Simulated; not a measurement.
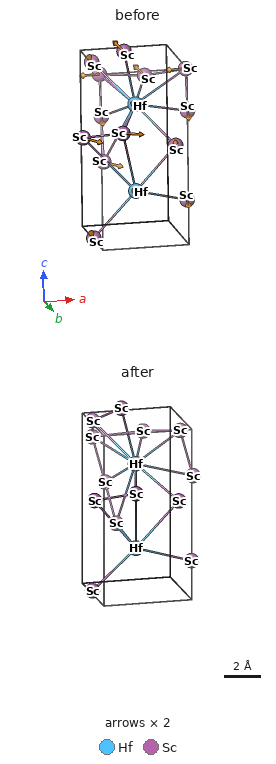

The structure of a crystal of HfSc$_{4}$ (a generated structure, set up in P1) (coarse preliminary run) before (top) and after (bottom) a relaxation, at one scale. The orange arrows give the displacements (the part carried along by the change of the cell is left out), 2 times their true length.

The picture is a ball-and-stick view of the cell of the calculation, seen from a free direction.

These are results of DFT PBE, scalar-relativistic, plane waves, PAW, not measurements. (plane-wave cutoff 420 eV; k-point mesh 4 × 4 × 2; occupations gaussian; smearing width 0.1 eV; no spin polarisation; cell and atoms relaxed; force threshold 0.015 eV/Å; at most 120 steps)

Question: What changed between the two?

Answer: The run was cut off at its time limit before the relaxation converged, so the last structure is only a point on the way. The largest move relative to the cell is that of a Sc atom, 0.71 Å roughly along [−1 −1 0]. Largest moves by element: Sc 0.71 Å, Hf 0.27 Å. The volume changes by −2.3 %, with a 4.958 → 5.036 Å (+1.6 %), b 5.099 → 5.060 Å (−0.8 %), c 10.128 → 9.810 Å (−3.1 %), α 91.0° → 89.7°, β 90.7° → 89.5°, γ 91.8° → 90.2°. Near-neighbour distances that change, for instance: Hf–Sc 4.322 → 3.443 Å, Sc–Sc 3.725 → 2.871 Å, Sc–Sc 3.587 → 2.808 Å, Sc–Sc 3.821 → 3.097 Å. New near contacts form: Hf–Sc (4.32 → 3.44 Å), Sc–Sc (3.59 → 2.81 Å), Sc–Sc (3.73 → 2.87 Å). Bond angles that change, for instance: Sc–Sc–Sc 173.3° → 140.6°, Sc–Sc–Sc 166.9° → 136.3°, Sc–Sc–Sc 177.6° → 148.2°. The space group stays P1 (No. 1). Over 4 geometry steps the energy falls by 147 meV per atom. Largest force component: 1.1 eV/Å at the start, 0.3 eV/Å at the end. Pressure: −0.85 GPa at the start and 0.09 GPa at the end.

Time and hardware: the PBE cell relaxation behind this (10 atoms in its input) was stopped at its time limit after 9.4 min of wall time on one thread of Arm Neoverse N1, with a peak memory of 0.77 GiB. Command: `dft run input.yaml --threads 1 --pin off --max-ram 2048MiB --backend cpu --events-out ev --progress --plain --runs-dir out`. The host was shared, and the program was a development build.
